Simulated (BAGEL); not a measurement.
**CH6BNO2 (SMILES OBNCO): PBE0/def2-SVP (density fitting with cc-pvqz-jkfit)**

What is the energy change on altering one bond length of CH6BNO2 at PBE0/def2-SVP (density fitting with cc-pvqz-jkfit)? 

The results are computed with BAGEL 1.2.2.

1 further run of the same task is left out (set aside as unsound or not needed).

### 1 The system as given

CH6BNO2: 11 atoms, total charge 0, spin state singlet. As SMILES, `OBNCO`. The shape is that of a PBE0-D4/def2-TZVP optimisation. This is a higher conformer, about 10 kJ/mol above the lowest found by a separate search.

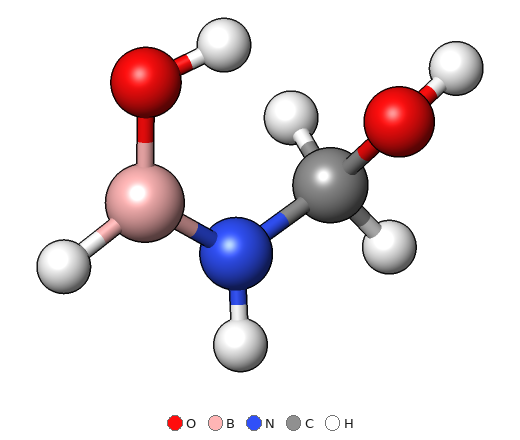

The structure, seen from a chosen angle (oxygen red, boron pink, nitrogen blue, carbon grey, hydrogen white).

### 2 The energy at PBE0/def2-SVP (density fitting with cc-pvqz-jkfit)

job.json reads:

```json
{ "bagel" : [

{
  "title" : "molecule",
  "basis" : "svp",
  "df_basis" : "cc-pvqz-jkfit",
  "angstrom" : "true",
  "geometry" : [
    { "atom" : "O", "xyz" : [   -0.365300,    1.867300,    0.524000 ] },
    { "atom" : "B", "xyz" : [   -0.151000,    0.776300,    1.310700 ] },
    { "atom" : "N", "xyz" : [    0.041300,   -0.514500,    0.761600 ] },
    { "atom" : "C", "xyz" : [   -0.074500,   -0.827100,   -0.621300 ] },
    { "atom" : "O", "xyz" : [    0.833500,   -0.016400,   -1.360600 ] },
    { "atom" : "H", "xyz" : [   -0.145900,    1.684700,   -0.397300 ] },
    { "atom" : "H", "xyz" : [   -0.135500,    0.915900,    2.499600 ] },
    { "atom" : "H", "xyz" : [    0.344000,   -1.265700,    1.354800 ] },
    { "atom" : "H", "xyz" : [   -1.095800,   -0.629000,   -0.978300 ] },
    { "atom" : "H", "xyz" : [    0.142100,   -1.890000,   -0.774600 ] },
    { "atom" : "H", "xyz" : [    0.672700,   -0.158500,   -2.298200 ] }
  ]
},
{ "title" : "ks", "xc_func" : "pbe0" },
{ "title" : "print", "file" : "orbitals.molden", "orbitals" : "true" }

]}
```

Command:

```sh
$ BAGEL_NUM_THREADS=1 BAGEL job.json > job.out
```

What it wrote:

```text
* using 1 threads per process

  ===============================================================
  ===============================================================

  *** Geometry ***

  { "atom" : "O", "xyz" : [     -0.690317,      3.528686,      0.990216 ] },
  { "atom" : "B", "xyz" : [     -0.285349,      1.466994,      2.476864 ] },
  { "atom" : "N", "xyz" : [      0.078046,     -0.972264,      1.439215 ] },
  { "atom" : "C", "xyz" : [     -0.140785,     -1.562992,     -1.174087 ] },
  { "atom" : "O", "xyz" : [      1.575087,     -0.030992,     -2.571161 ] },
  { "atom" : "H", "xyz" : [     -0.275711,      3.183622,     -0.750788 ] },
  { "atom" : "H", "xyz" : [     -0.256058,      1.730800,      4.723559 ] },
  { "atom" : "H", "xyz" : [      0.650066,     -2.391826,      2.560201 ] },
  { "atom" : "H", "xyz" : [     -2.070762,     -1.188638,     -1.848719 ] },
  { "atom" : "H", "xyz" : [      0.268530,     -3.571582,     -1.463782 ] },
  { "atom" : "H", "xyz" : [      1.271219,     -0.299522,     -4.342969 ] },

  Number of auxiliary basis functions:      836

  Since a DF basis is specified, we compute 2- and 3-index integrals:
    o Being stored without compression. Storage requirement is 0.067 GB

  Number of basis functions:      100
  Number of electrons      :       40

    * METHOD: MOLECULE                             0.91

  *** Kohn-Sham DFT ***

    * Removing 22445 points whose weight is below 1.00e-10
    * Grid points: 141521

  === Nuclear Repulsion ===
   177.5148725843

       - DIIS with orbital gradients will be used.

  === KS iteration (pbe0 / svp) ===
      0       -238.96882873          0.12486315           0.68
      1       -219.04327990          0.17192705           0.65
      2       -245.28674996          0.14435941           0.65
      3       -268.08739998          0.05144422           0.65
      4       -270.78263877          0.03010354           0.66
      5       -271.31367151          0.00576118           0.68
      6       -271.32954438          0.00337348           0.67
      7       -271.33478444          0.00165864           0.67
      8       -271.33581663          0.00101132           0.68
      9       -271.33638589          0.00008700           0.68
     10       -271.33638607          0.00008768           0.69
     11       -271.33639012          0.00001084           0.69
     12       -271.33639018          0.00000456           0.68
     13       -271.33639019          0.00000192           0.69
     14       -271.33639019          0.00000025           0.68
     15       -271.33639019          0.00000016           0.68
     16       -271.33639019          0.00000003           0.68
     17       -271.33639019          0.00000002           0.68
     18       -271.33639019          0.00000001           0.68
    * SCF iteration converged.

    * Permanent dipole moment:
           (    0.096376,     1.216579,     1.017578) a.u.

    * METHOD: KS                                  13.81

    * METHOD: PRINT                                0.02

  ===============================================================
```

It took 15 s on 1 thread of Arm Neoverse V1, shared host; peak memory 0.65 GiB.

### 3 The distorted shape

calc.json reads:

```json
{ "bagel" : [

{
  "title" : "molecule",
  "basis" : "svp",
  "df_basis" : "cc-pvqz-jkfit",
  "angstrom" : true,
  "geometry" : [
    { "atom" : "O", "xyz" : [   -0.307397,    2.023607,    1.215481 ] },
    { "atom" : "B", "xyz" : [   -0.093097,    0.932607,    2.002181 ] },
    { "atom" : "N", "xyz" : [    0.099203,   -0.358193,    1.453081 ] },
    { "atom" : "C", "xyz" : [   -0.074500,   -0.827100,   -0.621300 ] },
    { "atom" : "O", "xyz" : [    0.833500,   -0.016400,   -1.360600 ] },
    { "atom" : "H", "xyz" : [   -0.087997,    1.841007,    0.294181 ] },
    { "atom" : "H", "xyz" : [   -0.077597,    1.072207,    3.191081 ] },
    { "atom" : "H", "xyz" : [    0.401903,   -1.109393,    2.046281 ] },
    { "atom" : "H", "xyz" : [   -1.095800,   -0.629000,   -0.978300 ] },
    { "atom" : "H", "xyz" : [    0.142100,   -1.890000,   -0.774600 ] },
    { "atom" : "H", "xyz" : [    0.672700,   -0.158500,   -2.298200 ] }
  ]
},
{ "title" : "ks", "xc_func" : "pbe0" },
{ "title" : "print", "file" : "orbitals.molden", "orbitals" : true }

]}
```

Command:

```sh
$ BAGEL_NUM_THREADS=1 BAGEL calc.json > calc.out
```

What it wrote:

```text
* using 1 threads per process

  ===============================================================
  ===============================================================

  *** Geometry ***

  { "atom" : "O", "xyz" : [     -0.580896,      3.824063,      2.296926 ] },
  { "atom" : "B", "xyz" : [     -0.175928,      1.762372,      3.783574 ] },
  { "atom" : "N", "xyz" : [      0.187467,     -0.676887,      2.745925 ] },
  { "atom" : "C", "xyz" : [     -0.140785,     -1.562992,     -1.174087 ] },
  { "atom" : "O", "xyz" : [      1.575087,     -0.030992,     -2.571161 ] },
  { "atom" : "H", "xyz" : [     -0.166290,      3.478999,      0.555922 ] },
  { "atom" : "H", "xyz" : [     -0.146637,      2.026178,      6.030269 ] },
  { "atom" : "H", "xyz" : [      0.759487,     -2.096449,      3.866911 ] },
  { "atom" : "H", "xyz" : [     -2.070762,     -1.188638,     -1.848719 ] },
  { "atom" : "H", "xyz" : [      0.268530,     -3.571582,     -1.463782 ] },
  { "atom" : "H", "xyz" : [      1.271219,     -0.299522,     -4.342969 ] },

  Number of auxiliary basis functions:      836

  Since a DF basis is specified, we compute 2- and 3-index integrals:
    o Being stored without compression. Storage requirement is 0.067 GB

  Number of basis functions:      100
  Number of electrons      :       40

    * METHOD: MOLECULE                             0.89

  *** Kohn-Sham DFT ***

    * Removing 20775 points whose weight is below 1.00e-10
    * Grid points: 143191

  === Nuclear Repulsion ===
   160.5279997828

       - DIIS with orbital gradients will be used.

  === KS iteration (pbe0 / svp) ===
      0       -241.49676871          0.11004261           0.67
      1       -227.45344439          0.15545974           0.65
      2       -243.84014325          0.12344127           0.65
      3       -264.19772619          0.07736021           0.64
      4       -261.15663412          0.09261929           0.65
      5       -270.90095421          0.02205336           0.65
      6       -271.10950132          0.01321332           0.65
      7       -271.19874591          0.00552958           0.65
      8       -271.21354257          0.00243798           0.65
      9       -271.21674067          0.00131255           0.64
     10       -271.21771870          0.00021969           0.66
     11       -271.21775024          0.00005594           0.65
     12       -271.21775198          0.00002183           0.64
     13       -271.21775224          0.00000796           0.65
     14       -271.21775228          0.00000112           0.64
     15       -271.21775228          0.00000027           0.65
     16       -271.21775228          0.00000019           0.64
     17       -271.21775228          0.00000010           0.64
     18       -271.21775228          0.00000002           0.63
     19       -271.21775228          0.00000001           0.64
    * SCF iteration converged.

    * Permanent dipole moment:
           (    0.132496,     1.301108,     1.578902) a.u.

    * METHOD: KS                                  13.94

    * METHOD: PRINT                                0.02

  ===============================================================
```

Run time: 15 s. Hardware: 1 thread of Arm Neoverse V1, shared host; peak memory 0.65 GiB.

### 4 Results

At PBE0/def2-SVP (density fitting with cc-pvqz-jkfit):

| quantity | value |
| --- | --- |
| first shape: total energy | -271.33639 Eh |
| first shape: dipole moment | 4.04 D |
| first shape: HOMO energy | -7.41 eV |
| first shape: LUMO energy | 1.03 eV |
| first shape: HOMO–LUMO gap | 8.44 eV |
| distorted shape: total energy | -271.21775 Eh |
| distorted shape: dipole moment | 5.21 D |
| distorted shape: HOMO energy | -6.97 eV |
| distorted shape: LUMO energy | -1.72 eV |
| distorted shape: HOMO–LUMO gap | 5.25 eV |
| energy change with the N3–C4 bond stretched from 1.423 to 2.134 Å | 3.228 eV |

**Reading.** With the N3–C4 bond stretched from 1.423 to 2.134 Å the energy rises by 3.23 eV (74 kcal/mol). The first shape isn't relaxed at this level, so the change isn't measured from a minimum.
